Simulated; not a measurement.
**Single-point calculation of K8Ta8O24C (charge −1) (part 1 of 2)**

K8Ta8O24C (defect cell, 41 atoms in the cell, total charge −1), computed with DFT, HSE06, PAW, plane waves (unnamed code).

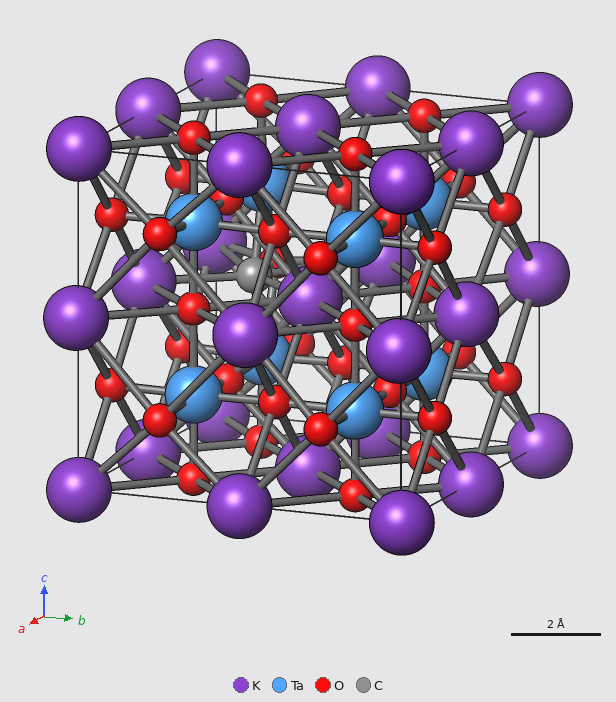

Fig. 1: The structure as given in the input (ball-and-stick view of the cell of the calculation, seen slightly off an axis). An atom can appear more than once, as a periodic image.

## Summary

| quantity | value |
| --- | --- |
| outcome | converged |
| electrons treated | 325 |
| free energy | −105666.9246 eV |
| Fermi energy | 11.438 eV |
| net moment of the cell | 1.00 μB |
| largest force (length of the vector) | 0.519 eV/Å |
| hardware | 1 × NVIDIA H100 80GB HBM3, 4 threads of AMD EPYC, 45 GiB of memory available, shared host |
| wall time | 26 s (CPU time 44 s) |
| peak memory | 2 GiB |

## Notes

Warnings of the run: the state was not tested for a lower one. The cell is charged and computed with a neutralising background, so its energy and pressure depend on the cell and aren't those of a real crystal. Spin–orbit coupling is left out, which matters for Ta. The k-point mesh is coarse for a cell of this size, so the results may not be converged.

## Input
```yaml
crystal:
  lattice:
    - [7.970878, 0.000000, 0.000000]
    - [0.000000, 7.970878, 0.000000]
    - [0.000000, 0.000000, 7.970878]
  atoms:
    - { symbol: K, position: [0.003798, 0.004157, 0.999933] }
    - { symbol: K, position: [0.992265, 0.990032, 0.500044] }
    - { symbol: K, position: [0.003450, 0.501239, 0.000021] }
    - { symbol: K, position: [0.992325, 0.514049, 0.499909] }
    - { symbol: K, position: [0.505330, 0.005197, 0.999995] }
    - { symbol: K, position: [0.515512, 0.995355, 0.500385] }
    - { symbol: K, position: [0.505283, 0.499965, 0.999909] }
    - { symbol: K, position: [0.516257, 0.510811, 0.500117], spin: 0.111 }
    - { symbol: Ta, position: [0.251365, 0.252222, 0.245432], spin: 0.111 }
    - { symbol: Ta, position: [0.250699, 0.252248, 0.753589], spin: 0.111 }
    - { symbol: Ta, position: [0.254220, 0.752377, 0.249548] }
    - { symbol: Ta, position: [0.254118, 0.752118, 0.749386] }
    - { symbol: Ta, position: [0.753107, 0.252514, 0.247137] }
    - { symbol: Ta, position: [0.752637, 0.252352, 0.753406] }
    - { symbol: Ta, position: [0.754189, 0.752647, 0.248500] }
    - { symbol: Ta, position: [0.754136, 0.752471, 0.751652] }
    - { symbol: O, position: [0.270565, 0.253492, 0.000242] }
    - { symbol: O, position: [0.153928, 0.251401, 0.501677], spin: 0.111 }
    - { symbol: O, position: [0.254648, 0.753038, 0.000196] }
    - { symbol: O, position: [0.253309, 0.752828, 0.500318] }
    - { symbol: O, position: [0.755281, 0.252819, 0.000633] }
    - { symbol: O, position: [0.758610, 0.252771, 0.500455] }
    - { symbol: O, position: [0.753799, 0.752855, 0.000438] }
    - { symbol: O, position: [0.753830, 0.752795, 0.500420] }
    - { symbol: O, position: [0.001100, 0.253251, 0.226896] }
    - { symbol: O, position: [0.000238, 0.253388, 0.773419] }
    - { symbol: O, position: [0.004023, 0.753225, 0.249847] }
    - { symbol: O, position: [0.003984, 0.752756, 0.751047] }
    - { symbol: O, position: [0.513169, 0.252800, 0.234118], spin: 0.111 }
    - { symbol: O, position: [0.513372, 0.252434, 0.768205], spin: 0.111 }
    - { symbol: O, position: [0.503864, 0.752917, 0.249972] }
    - { symbol: O, position: [0.503723, 0.752921, 0.750819] }
    - { symbol: O, position: [0.252651, 0.002003, 0.251805] }
    - { symbol: O, position: [0.252005, 0.001993, 0.748498] }
    - { symbol: O, position: [0.251714, 0.504174, 0.251435], spin: 0.111 }
    - { symbol: O, position: [0.252043, 0.503874, 0.748417], spin: 0.111 }
    - { symbol: O, position: [0.755674, 0.000230, 0.250585] }
    - { symbol: O, position: [0.755575, 0.999933, 0.750486] }
    - { symbol: O, position: [0.755451, 0.505694, 0.250456] }
    - { symbol: O, position: [0.755004, 0.505575, 0.750261] }
    - { symbol: C, position: [0.321747, 0.254554, 0.500032], spin: 0.111 }
  symmetry: { detect: false }
kpoints:
  mp_grid: { grid: [1, 1, 1], shift: [0.25, 0.25, 0.25] }
hamiltonian:
  xc: hse06
total_charge: -1
magnetization:
  spin_polarized: true
scf:
  occupations: { method: fermi_dirac, width: 0.01 }
output:
  forces: true
  eigenvalues: true
  populations: true
  charged_corrections: { epsilon: 200 }
  eigenstates: { kpoints: [[0.25, 0.25, 0.25]], e_range: [-6.0, 6.0], localisation: true }
  write_density: true
  write_potential: true
  elf: true
  volumetric_format: npy
```

Launched with:
```bash
dft run in.yaml --threads 4 --pin off --max-ram 42750MiB --runs-dir r --events-out ev --progress --plain --backend cuda --devices 0, --max-vram 37GiB
```

## The program's output
```
Pseudopotentials: kind: paw
Functional definition: HSE06
  parameter a = 0.25
  parameter omega = 0.11/bohr
  exchange = pbe_x - a*pbe_x_sr(omega) + a*exact_x_sr(omega)
  correlation = pbe_c
Crystal: 41 atoms, lattice volume = 506.429 Å³
Basis set: ecut = 420 eV, 9843 PW (Γ), exchange–correlation on 108×108×108 points (8 copies of the dense FFT grid, shifted against one another)
Bands: 204, of which v1, the nominal top of the filled ones, is band 163 counted from 1 (162 counted from 0)
Symmetry: 1 space group operations
k-points: 1
Non-local potential: K, projectors of the file, l = 0: 3, l = 1: 2, l = 2: 2
Non-local potential: Ta, projectors of the file, l = 0: 3, l = 1: 2, l = 2: 2, l = 3: 1
Non-local potential: O, projectors of the file, l = 0: 2, l = 1: 2, l = 2: 1
Non-local potential: C, projectors of the file, l = 0: 2, l = 1: 2, l = 2: 1
PAW form: soft (Blöchl's): semilocal exchange-correlation on the pseudo side does not see the compensation charge
PAW frozen core: K, regenerated for the run's functional, and the local potential with it (the file was generated under x = pbe(κ = 0.804, μ = 0.2195149727645171), c = pbe(β = 0.06672455060314922))
PAW frozen core: Ta, regenerated for the run's functional, and the local potential with it (the file was generated under x = pbe(κ = 0.804, μ = 0.2195149727645171), c = pbe(β = 0.06672455060314922))
PAW frozen core: O, regenerated for the run's functional, and the local potential with it (the file was generated under x = pbe(κ = 0.804, μ = 0.2195149727645171), c = pbe(β = 0.06672455060314922))
PAW frozen core: C, regenerated for the run's functional, and the local potential with it (the file was generated under x = pbe(κ = 0.804, μ = 0.2195149727645171), c = pbe(β = 0.06672455060314922))
PAW one-centre angular grid: K, 110 points (default); XC on 64 Gauss nodes
PAW one-centre angular grid: Ta, 590 points (default); XC on 64 Gauss nodes
PAW one-centre angular grid: O, 110 points (default); XC on 96 Gauss nodes
PAW one-centre angular grid: C, 110 points (default); XC on 64 Gauss nodes
Initial density: superposition of atomic densities (chi_scale 0.1, normalization cell, long waves kept (reshape's long-wave potential 0.07 eV rms))
Starting moments: Σ|m| = 0.999 μB on 9 of 41 sites
Initial wavefunctions: pseudopotential atomic-orbital guess
Functional: x = pbe(κ = 0.804, μ = 0.2195149727645171), c = pbe(β = 0.06672455060314922), warm-up for x = pbe(κ = 0.804, μ = 0.2195149727645171) + 0.25 (exact − pbe) at short range (hse, ω = 0.20786987370883472 Å⁻¹), c = pbe(β = 0.06672455060314922); HSE06 as pw.x's `hse` composes it (authors' and Libxc's form: `xc: wpbeh`)
iter 1 solved again at ethr=7.74e-3 eV; its pass at ethr=1.00e-1 eV (dr2=2.51e1 eV) is discarded
SCF iter   1: F=—  HF=-105665.270680 eV  |F-HF|=—  |Δ(HF+E_count)|=         —  Δρ=3.37e-2 (↑3.36e-2 ↓3.37e-2)  dr2=2.57e1  dr2_m=2.84e-1  M=0.997 μB ∫|m|=1.053 μB  β_m=0.30  ethr=7.74e-3  ⟨swp⟩=6.0  Hψ=2111  notcnv=0
preconditioner: auto → none  [insulator: Δε(μ)=0.129 eV  Ē_g=13.893 eV  σ=0.010 eV  W_gap=1.00  n_scr=146 (ndim 8)  ℏωp=25.8 eV  f_vac=0.000  D(μ)=0.32/eV (n_scr^D=0)]
SCF iter   2: F=—  HF=-105659.587673 eV  |F-HF|=—  |Δ(HF+E_count)|=    5.68e0  Δρ=1.94e-2 (↑1.84e-2 ↓1.94e-2)  dr2=5.05e0  dr2_m=4.30e-2  M=1.000 μB ∫|m|=1.040 μB  β_m=0.30  ethr=7.74e-3  ⟨swp⟩=8.0  Hψ=1028  notcnv=0  defer=1
SCF iter   3: F=—  HF=-105659.006783 eV  |F-HF|=—  |Δ(HF+E_count)|=   5.81e-1  Δρ=1.22e-2 (↑1.19e-2 ↓1.22e-2)  dr2=1.66e0  dr2_m=4.82e-2  M=1.000 μB ∫|m|=1.046 μB  β_m=0.30  ethr=1.55e-3  ⟨swp⟩=8.5  Hψ=1028  notcnv=0  defer=1
SCF iter   4: F=—  HF=-105659.120019 eV  |F-HF|=—  |Δ(HF+E_count)|=   1.13e-1  Δρ=5.57e-3 (↑5.23e-3 ↓5.57e-3)  dr2=3.08e-1  dr2_m=1.61e-2  M=1.000 μB ∫|m|=1.045 μB  β_m=0.30  ethr=5.11e-4  ⟨swp⟩=9.0  Hψ=1123  notcnv=0  defer=4
SCF iter   5: F=—  HF=-105659.183212 eV  |F-HF|=—  |Δ(HF+E_count)|=   6.32e-2  Δρ=3.52e-3 (↑3.52e-3 ↓3.36e-3)  dr2=8.45e-2  dr2_m=1.72e-2  M=1.000 μB ∫|m|=1.050 μB  β_m=0.30  ethr=9.46e-5  ⟨swp⟩=9.0  Hψ=963  notcnv=0  defer=2
SCF iter   6: F=—  HF=-105659.221005 eV  |F-HF|=—  |Δ(HF+E_count)|=   3.78e-2  Δρ=1.68e-3 (↑1.59e-3 ↓1.68e-3)  dr2=9.10e-3  dr2_m=8.45e-3  M=1.000 μB ∫|m|=1.052 μB  β_m=0.30  ethr=2.60e-5  ⟨swp⟩=8.0  Hψ=957  notcnv=0  defer=4
SCF iter   7: F=—  HF=-105659.229443 eV  |F-HF|=—  |Δ(HF+E_count)|=   8.44e-3  Δρ=1.31e-3 (↑1.31e-3 ↓1.04e-3)  dr2=1.68e-3  dr2_m=5.77e-3  M=1.000 μB ∫|m|=1.055 μB  β_m=0.30  ethr=2.80e-6  ⟨swp⟩=9.0  Hψ=1108  notcnv=0  defer=6
Mixer restart at iter 7: flushing history
spin-set hold released at iteration 7 (site moments contracting): the magnetisation degrees of freedom join the quasi-Newton model from the next iteration; the mixer history was flushed
SCF iter   8: F=—  HF=-105659.232618 eV  |F-HF|=—  |Δ(HF+E_count)|=   3.18e-3  Δρ=9.32e-4 (↑9.32e-4 ↓8.20e-4)  dr2=5.51e-4  dr2_m=3.24e-3  M=1.000 μB ∫|m|=1.057 μB  β_m=0.62  ethr=5.17e-7  ⟨swp⟩=6.5  Hψ=867  notcnv=0  defer=4
SCF iter   9: F=—  HF=-105659.238911 eV  |F-HF|=—  |Δ(HF+E_count)|=   6.29e-3  Δρ=7.96e-4 (↑7.96e-4 ↓4.33e-4)  dr2=1.04e-2  dr2_m=6.86e-4  M=1.000 μB ∫|m|=1.062 μB  β_m=0.36  ethr=1.70e-7  ⟨swp⟩=8.0  Hψ=1431  notcnv=0  defer=4  recentre
iter 10 solved again at ethr=1.30e-8 eV; its pass at ethr=1.70e-7 eV (dr2=4.22e-5 eV) is discarded
SCF iter  10: F=—  HF=-105659.237215 eV  |F-HF|=—  |Δ(HF+E_count)|=   1.70e-3  Δρ=2.16e-4 (↑2.16e-4 ↓1.95e-4)  dr2=4.23e-5  dr2_m=1.81e-4  M=1.000 μB ∫|m|=1.063 μB  β_m=0.52  ethr=1.30e-8  ⟨swp⟩=2.0  Hψ=2055  notcnv=0
SCF iter  11: F=—  HF=-105659.237489 eV  |F-HF|=—  |Δ(HF+E_count)|=   2.74e-4  Δρ=6.14e-5 (↑5.79e-5 ↓6.14e-5)  dr2=6.72e-5  dr2_m=4.54e-6  M=1.000 μB ∫|m|=1.065 μB  β_m=0.44  ethr=1.30e-8  ⟨swp⟩=5.0  Hψ=1092  notcnv=0
SCF iter  12: F=-105659.237478 eV  HF=-105659.237481 eV  |F-HF|=2.97e-6  |Δ(HF+E_count)|=   8.69e-6  Δρ=2.95e-5 (↑2.89e-5 ↓2.95e-5)  dr2=6.91e-6  dr2_m=2.39e-6  M=1.000 μB ∫|m|=1.065 μB  ethr=1.30e-8  ⟨swp⟩=4.0  Hψ=890  notcnv=0
SCF 1 stopped early in 12 iterations: F = -105659.237478 eV  dr2 = 6.91e-6
  greatest PAW one-centre occupation: 0.998 electrons in one spin orbital (limit 2), on the Ta atom at site 8 (counted from 0), in its partial waves of l = 0
Initial density: handed on by an earlier stage of this run
Starting moments: Σ|m| = 0.999 μB on 9 of 41 sites; this step starts from the density that it was given
Initial wavefunctions: those handed on with the density
Functional: x = pbe(κ = 0.804, μ = 0.2195149727645171) + 0.25 (exact − pbe) at short range (hse, ω = 0.20786987370883472 Å⁻¹), c = pbe(β = 0.06672455060314922); HSE06 as pw.x's `hse` composes it (authors' and Libxc's form: `xc: wpbeh`)
Exchange kernel: α = 0.2500, screened, ω = 0.2079 Å⁻¹, Wigner–Seitz truncation, v(0) = 776.2498 eV·Å³, q-mesh 1×1×1, nearest image of the exchange supercell L = 7.97 Å, pair-density grid 40×40×40, without the augmentation charges, whose exchange is taken in its separable form (sized by the pseudopotential files, 54×54×54 at the most)
Frozen-core exchange: fock
SCF iter   1: F=—  HF=-105667.202092 eV  |F-HF|=—  |Δ(HF+E_count)|=         —  Δρ=6.49e-3 (↑6.49e-3 ↓6.20e-3)  dr2=1.25e0  dr2_m=3.88e-3  M=1.000 μB ∫|m|=1.089 μB  β_m=0.30  ethr=2.12e-8  ⟨swp⟩=13.0  Hψ=2664  notcnv=0
preconditioner: auto → none  [insulator: Δε(μ)=1.707 eV  Ē_g=15.691 eV  σ=0.010 eV  W_gap=1.00  n_scr=146 (ndim 8)  ℏωp=25.8 eV  f_vac=0.012  D(μ)=0.00/eV (n_scr^D=0)]
SCF iter   2: F=—  HF=-105666.987395 eV  |F-HF|=—  |Δ(HF+E_count)|=   2.15e-1  Δρ=3.83e-3 (↑3.83e-3 ↓3.62e-3)  dr2=2.57e-1  dr2_m=2.90e-3  M=1.000 μB ∫|m|=1.093 μB  β_m=0.38  ethr=2.12e-8  ⟨swp⟩=8.0  Hψ=2099  notcnv=0
SCF iter   3: F=—  HF=-105666.954480 eV  |F-HF|=—  |Δ(HF+E_count)|=   3.29e-2  Δρ=2.79e-3 (↑2.70e-3 ↓2.79e-3)  dr2=8.45e-2  dr2_m=3.94e-4  M=1.000 μB ∫|m|=1.095 μB  β_m=0.49  ethr=2.12e-8  ⟨swp⟩=6.0  Hψ=2121  notcnv=0
SCF iter   4: F=—  HF=-105666.929265 eV  |F-HF|=—  |Δ(HF+E_count)|=   2.52e-2  Δρ=9.87e-4 (↑9.87e-4 ↓8.22e-4)  dr2=1.55e-2  dr2_m=4.92e-4  M=1.000 μB ∫|m|=1.096 μB  β_m=0.47  ethr=2.12e-8  ⟨swp⟩=6.0  Hψ=1884  notcnv=0
SCF iter   5: F=—  HF=-105666.927078 eV  |F-HF|=—  |Δ(HF+E_count)|=   2.19e-3  Δρ=5.72e-4 (↑5.72e-4 ↓4.97e-4)  dr2=5.94e-3  dr2_m=1.53e-4  M=1.000 μB ∫|m|=1.097 μB  β_m=0.59  ethr=2.12e-8  ⟨swp⟩=6.0  Hψ=1464  notcnv=0
SCF iter   6: F=—  HF=-105666.926142 eV  |F-HF|=—  |Δ(HF+E_count)|=   9.36e-4  Δρ=2.35e-4 (↑2.35e-4 ↓1.66e-4)  dr2=9.77e-4  dr2_m=3.93e-5  M=1.000 μB ∫|m|=1.097 μB  β_m=0.48  ethr=2.12e-8  ⟨swp⟩=6.0  Hψ=1544  notcnv=0
SCF iter   7: F=-105666.925864 eV  HF=-105666.925902 eV  |F-HF|=3.79e-5  |Δ(HF+E_count)|=   2.40e-4  Δρ=7.89e-5 (↑7.17e-5 ↓7.89e-5)  dr2=4.95e-5  dr2_m=6.11e-6  M=1.000 μB ∫|m|=1.098 μB  ethr=2.12e-8  ⟨swp⟩=5.0  Hψ=1178  notcnv=0
SCF 2 stopped early in 7 iterations: F = -105666.925864 eV  dr2 = 4.95e-5
  Residual-converged pass: ⟨swp⟩=3.0  Hψ=1058  notcnv=0  max |occ|·‖R‖ = 6.2e-6 eV (tolerance 6.7e-6 eV)  dr2=4.93e-5  dr2_m=6.12e-6  dr2_onsite=5.08e-6  max |Δocc| = 0.0e0
  greatest PAW one-centre occupation: 0.997 electrons in one spin orbital (limit 2), on the Ta atom at site 11 (counted from 0), in its partial waves of l = 0
hybrid outer 1: dexx = +1.560e-1 eV, tail = 2.03e-4 eV
SCF iter   1: F=—  HF=-105666.924614 eV  |F-HF|=—  |Δ(HF+E_count)|=         —  Δρ=2.65e-5 (↑2.59e-5 ↓2.65e-5)  dr2=3.96e-6  dr2_m=1.56e-6  M=1.000 μB ∫|m|=1.098 μB  β_m=0.30  ethr=3.13e-7  ⟨swp⟩=8.0  Hψ=975  notcnv=0
preconditioner: auto → none  [insulator: Δε(μ)=1.653 eV  Ē_g=15.481 eV  σ=0.010 eV  W_gap=1.00  n_scr=146 (ndim 8)  ℏωp=25.8 eV  f_vac=0.013  D(μ)=0.00/eV (n_scr^D=0)]
SCF iter   2: F=—  HF=-105666.924619 eV  |F-HF|=—  |Δ(HF+E_count)|=   4.46e-6  Δρ=2.36e-5 (↑2.36e-5 ↓2.05e-5)  dr2=1.63e-6  dr2_m=1.10e-6  M=1.000 μB ∫|m|=1.098 μB  β_m=0.44  ethr=1.14e-9  ⟨swp⟩=7.0  Hψ=1105  notcnv=0
SCF iter   3: F=—  HF=-105666.924619 eV  |F-HF|=—  |Δ(HF+E_count)|=   4.91e-7  Δρ=1.37e-5 (↑1.37e-5 ↓1.18e-5)  dr2=3.78e-7  dr2_m=5.00e-7  M=1.000 μB ∫|m|=1.098 μB  β_m=0.66  ethr=4.91e-10  ⟨swp⟩=6.5  Hψ=875  notcnv=0  defer=6
SCF iter   4: F=—  HF=-105666.924620 eV  |F-HF|=—  |Δ(HF+E_count)|=   5.83e-7  Δρ=5.91e-6 (↑4.64e-6 ↓5.91e-6)  dr2=5.12e-7  dr2_m=4.04e-8  M=1.000 μB ∫|m|=1.098 μB  β_m=0.56  ethr=1.14e-10  ⟨swp⟩=8.0  Hψ=1225  notcnv=0
SCF iter   5: F=—  HF=-105666.924620 eV  |F-HF|=—  |Δ(HF+E_count)|=   1.07e-7  Δρ=3.23e-6 (↑2.46e-6 ↓3.23e-6)  dr2=7.41e-8  dr2_m=1.34e-8  M=1.000 μB ∫|m|=1.098 μB  β_m=0.71  ethr=1.14e-10  ⟨swp⟩=6.0  Hψ=914  notcnv=0  defer=6
SCF iter   6: F=—  HF=-105666.924620 eV  |F-HF|=—  |Δ(HF+E_count)|=   6.24e-9  Δρ=1.14e-6 (↑1.14e-6 ↓9.26e-7)  dr2=2.44e-8  dr2_m=7.94e-10  M=1.000 μB ∫|m|=1.098 μB  β_m=0.65  ethr=2.22e-11  ⟨swp⟩=7.0  Hψ=1056  notcnv=0  defer=6
SCF iter   7: F=—  HF=-105666.924620 eV  |F-HF|=—  |Δ(HF+E_count)|=   5.28e-9  Δρ=7.16e-7 (↑7.16e-7 ↓4.86e-7)  dr2=6.53e-9  dr2_m=3.16e-10  M=1.000 μB ∫|m|=1.098 μB  β_m=0.61  ethr=7.33e-12  ⟨swp⟩=6.0  Hψ=889  notcnv=0  defer=6
SCF iter   8: F=—  HF=-105666.924620 eV  |F-HF|=—  |Δ(HF+E_count)|=   1.67e-9  Δρ=2.34e-7 (↑2.34e-7 ↓1.89e-7)  dr2=7.68e-10  dr2_m=8.19e-11  M=1.000 μB ∫|m|=1.098 μB  β_m=0.61  ethr=5.53e-12 (applied; sched 1.96e-12)  ⟨swp⟩=6.0  Hψ=788  notcnv=0  defer=6
SCF iter   9: F=-105666.924620 eV  HF=-105666.924620 eV  |F-HF|=7.28e-11  |Δ(HF+E_count)|=  1.16e-10  Δρ=9.69e-8 (↑9.69e-8 ↓9.02e-8)  dr2=1.05e-10  dr2_m=2.19e-11  M=1.000 μB ∫|m|=1.098 μB  ethr=5.23e-12 (applied; sched 1.00e-12)  ⟨swp⟩=5.0  Hψ=745  notcnv=0
SCF 3 converged in 9 iterations: F = -105666.924620 eV  dr2 = 1.05e-10
  Residual-converged pass: ⟨swp⟩=3.0  Hψ=872  notcnv=0  max |occ|·‖R‖ = 2.0e-7 eV (tolerance 2.7e-7 eV)  dr2=1.20e-10  dr2_m=2.43e-11  dr2_onsite=7.70e-12  max |Δocc| = 0.0e0
```
